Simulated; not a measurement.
## Electronic structure of C2H5FGa (doublet) in real space

```yaml
atoms:
  - { symbol: C, position_ang: [-1.1459, 1.6257, -0.0490] }
  - { symbol: Ga, position_ang: [-0.4691, -0.1614, 0.1790] }
  - { symbol: C, position_ang: [1.2610, -0.9998, -0.1378] }
  - { symbol: F, position_ang: [-1.7012, -1.2622, 0.8160] }
  - { symbol: H, position_ang: [-0.5519, 2.4526, -0.4277] }
  - { symbol: H, position_ang: [-2.1715, 1.8844, 0.1975] }
  - { symbol: H, position_ang: [1.1393, -1.8416, -0.8225] }
  - { symbol: H, position_ang: [1.6525, -1.3950, 0.8020] }
  - { symbol: H, position_ang: [1.9868, -0.3028, -0.5575] }
```

Geometry: PBE0-D4/def2-TZVP.

These are results of UKS PBE0-D4/def2-TZVPP, not measurements.

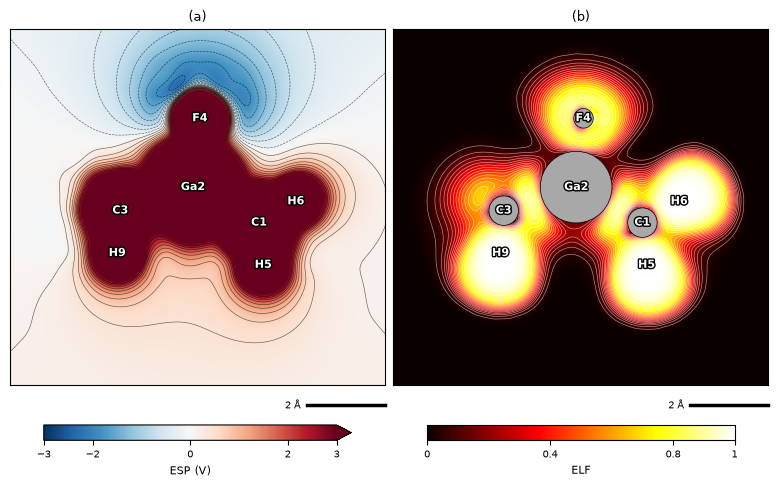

Figure 1. (a) molecular electrostatic potential; (b) ELF on the plane of atoms C1, Ga2 and F4. Grey discs cover the atomic cores in the ELF map.

What do the fields say about this system?

Answer. The section cuts through C, Ga, F and H sites. Ga–F (1.77 Å): the ELF peaks at about 0.80 in the valence shell of F, 0.5 Å from its nucleus, and is about 0.15 at the midpoint. C–Ga (1.92 Å): the ELF peaks at about 0.95 in the valence shell of C, 0.7 Å from its nucleus, and is about 0.50 at the midpoint. C–H (1.09 Å): the ELF climbs to about 1 towards the hydrogen, as it does in any bond to H; a covalent bond by its length. The ELF also peaks beside F4, away from the bonds: non-bonding electrons, paired or unpaired. In this plane, outside the dense part of the molecule, the potential is most negative (−2.3 V) near F4.

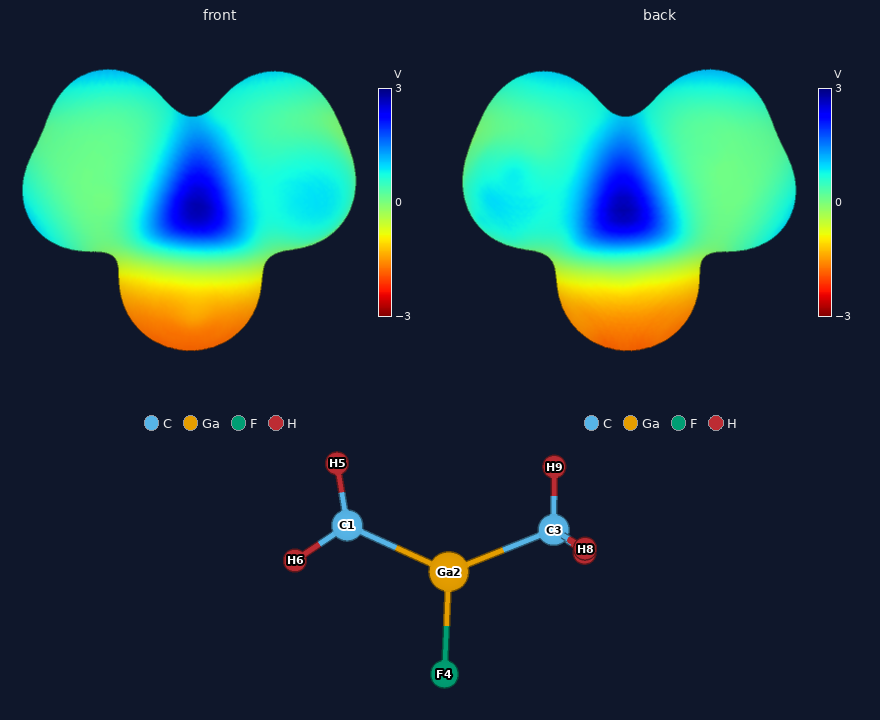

Figure 2. The molecular electrostatic potential painted on the density surface at 0.002 e/bohr³, seen from the front and from behind; red is negative and blue positive. The bare structure is drawn below in the same view.

Which sites attract a positive test charge, and which a negative one?

Answer. A positive charge is drawn to the negative regions and a negative charge to the positive ones. The most negative region (about −1.8 V) lies over F4, the most positive (about +2.7 V) over Ga2.

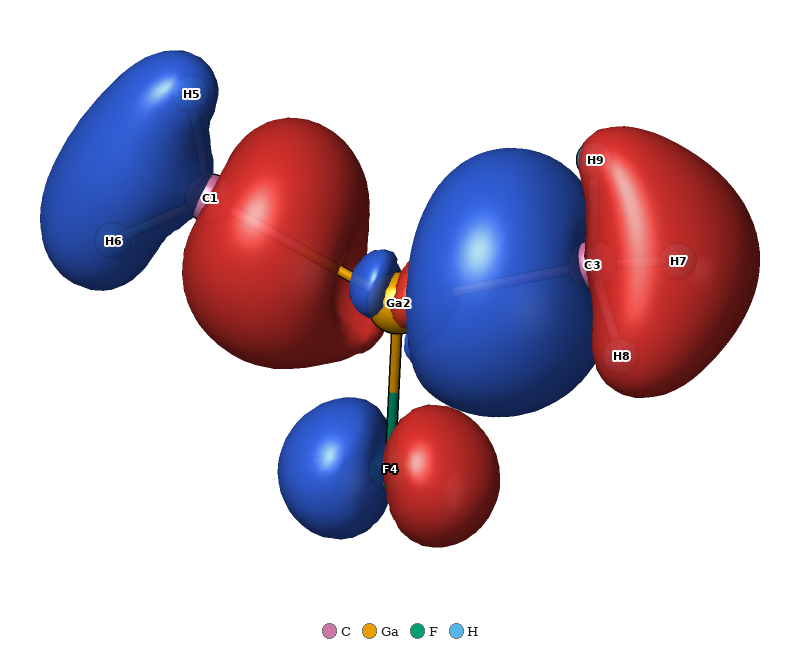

Figure 3. The HOMO (β) at ±0.1 Å⁻³ᐟ² (blue and red are the two phases), seen at a tilt.

Where does this orbital lie, and at what energy?

Answer. It lies mainly on C3 (about 30 %), C1 (about 20 %), Ga2 (about 20 %) and F4 (about 10 %). Its energy is −8.32 eV.

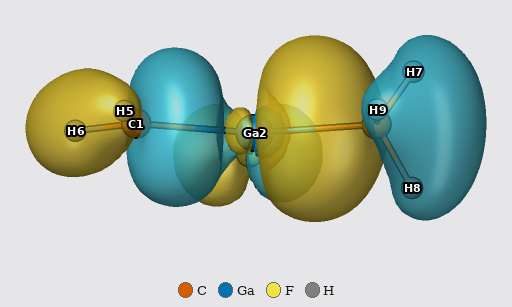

Figure 4. The HOMO−1 (α) at ±0.08 Å⁻³ᐟ² (yellow and cyan are the two phases), seen from one side.

What is the character of this orbital?

Answer. By Hirshfeld shares it lies mainly on C3 (about 35 %), Ga2 (about 20 %), C1 (about 15 %) and F4 (about 15 %). Its energy is −8.48 eV.

Run time: a run of the PBE0-D4/def2-TZVPP single point behind this (9 atoms in its input) needed 3.8 s (wall time) on 4 threads of Arm Neoverse V1. The command was `dft run in.yaml --threads 4 --pin off --events-out ev --progress --plain --max-ram 10444MiB`. The host was shared with other jobs. The program was a development build.
